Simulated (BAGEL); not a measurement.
**CH6NPSi (SMILES [H]/N=C\[SiH2]P): PBE0/6-31G(d) (density fitting with qzvpp-jkfit, spherical functions)**

What is the energy change on altering one bond length of CH6NPSi at PBE0/6-31G* (density fitting with qzvpp-jkfit, spherical functions)? 

The calculation is run with BAGEL 1.2.2.

## 1. The molecule

CH6NPSi has 10 atoms, charge 0, and is taken as a singlet. As SMILES, `[H]/N=C\[SiH2]P`. The shape is that of a GFN2-xTB optimisation. This is one conformer, not always the lowest.

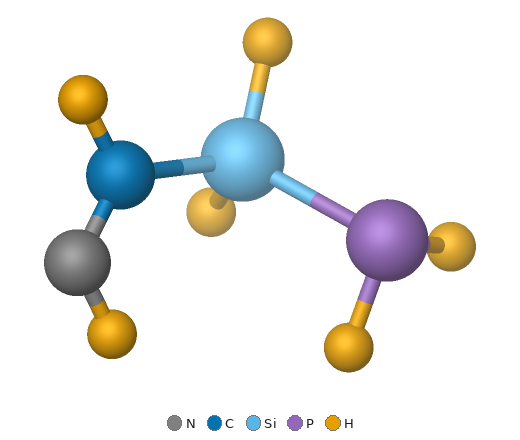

The structure, seen from a chosen angle (nitrogen grey, carbon blue, silicon blue, phosphorus purple, hydrogen amber).

## 2. A single-point energy at PBE0/6-31G(d) (density fitting with qzvpp-jkfit, spherical functions)

File input.json:

```json
{ "bagel" : [

{
  "title" : "molecule",
  "basis" : "6-31gs.json",
  "df_basis" : "qzvpp-jkfit",
  "angstrom" : true,
  "geometry" : [
    { "atom" : "N", "xyz" : [      -0.919210,       1.985900,      -0.269080 ] },
    { "atom" : "C", "xyz" : [       0.223840,       1.469950,      -0.344060 ] },
    { "atom" : "Si", "xyz" : [       0.675430,      -0.389930,      -0.411910 ] },
    { "atom" : "P", "xyz" : [      -0.084190,      -1.281790,       1.497390 ] },
    { "atom" : "H", "xyz" : [      -1.697930,       1.325550,      -0.244980 ] },
    { "atom" : "H", "xyz" : [       1.040800,       2.189640,      -0.363240 ] },
    { "atom" : "H", "xyz" : [       2.128820,      -0.547270,      -0.462780 ] },
    { "atom" : "H", "xyz" : [       0.052300,      -0.957390,      -1.615630 ] },
    { "atom" : "H", "xyz" : [       0.003970,      -2.593820,       1.062070 ] },
    { "atom" : "H", "xyz" : [      -1.423830,      -1.200840,       1.152210 ] }
  ]
},

{
  "title" : "ks",
  "xc_func" : "pbe0"
},

{
  "title" : "print",
  "file" : "orbitals.molden",
  "orbitals" : true
}

]}
```

The basis set 6-31G* is read from a file made from the Basis Set Exchange's data (not shown).

Launch:

```bash
$ BAGEL_NUM_THREADS=1 BAGEL input.json > input.out
```

Log:

```text
* using 1 threads per process

  ===============================================================
  ===============================================================

  *** Geometry ***

  { "atom" : "N", "xyz" : [     -1.737055,      3.752807,     -0.508488 ] },
  { "atom" : "C", "xyz" : [      0.422996,      2.777803,     -0.650179 ] },
  { "atom" : "Si", "xyz" : [      1.276378,     -0.736861,     -0.778397 ] },
  { "atom" : "P", "xyz" : [     -0.159096,     -2.422232,      2.829657 ] },
  { "atom" : "H", "xyz" : [     -3.208623,      2.504926,     -0.462945 ] },
  { "atom" : "H", "xyz" : [      1.966827,      4.137820,     -0.686424 ] },
  { "atom" : "H", "xyz" : [      4.022887,     -1.034190,     -0.874527 ] },
  { "atom" : "H", "xyz" : [      0.098833,     -1.809205,     -3.053098 ] },
  { "atom" : "H", "xyz" : [      0.007502,     -4.901609,      2.007021 ] },
  { "atom" : "H", "xyz" : [     -2.690649,     -2.269259,      2.177361 ] },

  Number of auxiliary basis functions:      516

  Since a DF basis is specified, we compute 2- and 3-index integrals:
    o Being stored without compression. Storage requirement is 0.024 GB

  Number of basis functions:       76
  Number of electrons      :       48

    * METHOD: MOLECULE                             0.45

  *** Kohn-Sham DFT ***

    * Removing 18326 points whose weight is below 1.00e-10
    * Grid points: 130734

  === Nuclear Repulsion ===
   199.5020198791

       - DIIS with orbital gradients will be used.

  === KS iteration (pbe0 / 6-31gs.json) ===
      0       -698.58987297          0.13586752           0.59
      1       -695.48385286          0.13834171           0.55
      2       -678.86383347          0.17753262           0.55
      3       -705.95767170          0.15213799           0.55
      4       -724.55692862          0.04421844           0.55
      5       -724.66393655          0.04335831           0.54
      6       -726.75547533          0.01507291           0.57
      7       -726.85790508          0.00283611           0.57
      8       -726.86231180          0.00135612           0.58
      9       -726.86337784          0.00027427           0.57
     10       -726.86341011          0.00020218           0.58
     11       -726.86342481          0.00004402           0.57
     12       -726.86342575          0.00001007           0.59
     13       -726.86342580          0.00000143           0.57
     14       -726.86342580          0.00000041           0.56
     15       -726.86342580          0.00000017           0.56
     16       -726.86342580          0.00000008           0.56
     17       -726.86342580          0.00000001           0.57
     18       -726.86342580          0.00000001           0.57
    * SCF iteration converged.

    * Permanent dipole moment:
           (   -0.073206,     0.747966,     0.355197) a.u.

    * METHOD: KS                                  11.75

    * METHOD: PRINT                                0.02

  ===============================================================
```

Run time: 13 s. Hardware: 1 thread of Arm Neoverse N1, shared host; peak memory 0.49 GiB.

## 3. The distorted shape, same level

File job.json:

```json
{ "bagel" : [

{
  "title" : "molecule",
  "basis" : "6-31gs.json",
  "df_basis" : "qzvpp-jkfit",
  "angstrom" : "true",
  "geometry" : [
    { "atom" : "N", "xyz" : [   -1.054697,    2.543905,   -0.248724 ] },
    { "atom" : "C", "xyz" : [    0.088353,    2.027955,   -0.323704 ] },
    { "atom" : "Si", "xyz" : [    0.675430,   -0.389930,   -0.411910 ] },
    { "atom" : "P", "xyz" : [   -0.084190,   -1.281790,    1.497390 ] },
    { "atom" : "H", "xyz" : [   -1.833417,    1.883555,   -0.224624 ] },
    { "atom" : "H", "xyz" : [    0.905313,    2.747645,   -0.342884 ] },
    { "atom" : "H", "xyz" : [    2.128820,   -0.547270,   -0.462780 ] },
    { "atom" : "H", "xyz" : [    0.052300,   -0.957390,   -1.615630 ] },
    { "atom" : "H", "xyz" : [    0.003970,   -2.593820,    1.062070 ] },
    { "atom" : "H", "xyz" : [   -1.423830,   -1.200840,    1.152210 ] }
  ]
},
{ "title" : "ks", "xc_func" : "pbe0" },
{ "title" : "print", "file" : "orbitals.molden", "orbitals" : "true" }

]}
```

The basis set 6-31G* is read from a file made from the Basis Set Exchange's data (not shown).

Launch:

```bash
$ BAGEL_NUM_THREADS=1 BAGEL job.json > job.out
```

Log:

```text
* using 1 threads per process

  ===============================================================
  ===============================================================

  *** Geometry ***

  { "atom" : "N", "xyz" : [     -1.993088,      4.807284,     -0.470020 ] },
  { "atom" : "C", "xyz" : [      0.166963,      3.832280,     -0.611712 ] },
  { "atom" : "Si", "xyz" : [      1.276378,     -0.736861,     -0.778397 ] },
  { "atom" : "P", "xyz" : [     -0.159096,     -2.422232,      2.829657 ] },
  { "atom" : "H", "xyz" : [     -3.464656,      3.559403,     -0.424478 ] },
  { "atom" : "H", "xyz" : [      1.710794,      5.192297,     -0.647957 ] },
  { "atom" : "H", "xyz" : [      4.022887,     -1.034190,     -0.874527 ] },
  { "atom" : "H", "xyz" : [      0.098833,     -1.809205,     -3.053098 ] },
  { "atom" : "H", "xyz" : [      0.007502,     -4.901609,      2.007021 ] },
  { "atom" : "H", "xyz" : [     -2.690649,     -2.269259,      2.177361 ] },

  Number of auxiliary basis functions:      516

  Since a DF basis is specified, we compute 2- and 3-index integrals:
    o Being stored without compression. Storage requirement is 0.024 GB

  Number of basis functions:       76
  Number of electrons      :       48

    * METHOD: MOLECULE                             0.45

  *** Kohn-Sham DFT ***

    * Removing 17409 points whose weight is below 1.00e-10
    * Grid points: 131651

  === Nuclear Repulsion ===
   185.3950771085

       - DIIS with orbital gradients will be used.

  === KS iteration (pbe0 / 6-31gs.json) ===
      0       -691.14531246          0.11794526           0.60
      1       -649.66394768          0.16443116           0.61
      2       -674.30048538          0.12765210           0.60
      3       -708.55058507          0.09014212           0.60
      4       -709.99793966          0.10100131           0.61
      5       -726.45068832          0.02929940           0.60
      6       -726.32039354          0.03589407           0.63
      7       -726.81303931          0.00272158           0.60
      8       -726.81730392          0.00121525           0.59
      9       -726.81820594          0.00032810           0.60
     10       -726.81825267          0.00020189           0.59
     11       -726.81827741          0.00002782           0.59
     12       -726.81827785          0.00000417           0.59
     13       -726.81827786          0.00000189           0.59
     14       -726.81827786          0.00000092           0.58
     15       -726.81827786          0.00000050           0.59
     16       -726.81827786          0.00000010           0.59
     17       -726.81827786          0.00000007           0.59
     18       -726.81827786          0.00000001           0.60
     19       -726.81827786          0.00000000           0.60
    * SCF iteration converged.

    * Permanent dipole moment:
           (   -0.005552,     0.746677,     0.349345) a.u.

    * METHOD: KS                                  12.99

    * METHOD: PRINT                                0.02

  ===============================================================
```

It took 14 s on 1 thread of Arm Neoverse N1, shared host; peak memory 0.49 GiB.

## 4. Outcome

At PBE0/6-31G* (density fitting with qzvpp-jkfit, spherical functions):

| quantity | value |
| --- | --- |
| first shape: total energy | -726.86343 Eh |
| first shape: dipole moment | 2.11 D |
| first shape: HOMO energy | -6.98 eV |
| first shape: LUMO energy | -0.84 eV |
| first shape: HOMO–LUMO gap | 6.14 eV |
| distorted shape: total energy | -726.81828 Eh |
| distorted shape: dipole moment | 2.10 D |
| distorted shape: HOMO energy | -6.51 eV |
| distorted shape: LUMO energy | -0.74 eV |
| distorted shape: HOMO–LUMO gap | 5.77 eV |
| energy change with the C2–Si3 bond stretched from 1.915 to 2.490 Å | 1.229 eV |

In words: With the C2–Si3 bond stretched from 1.915 to 2.490 Å the energy rises by 1.23 eV (28 kcal/mol). The first shape isn't relaxed at this level, so the change isn't measured from a minimum.
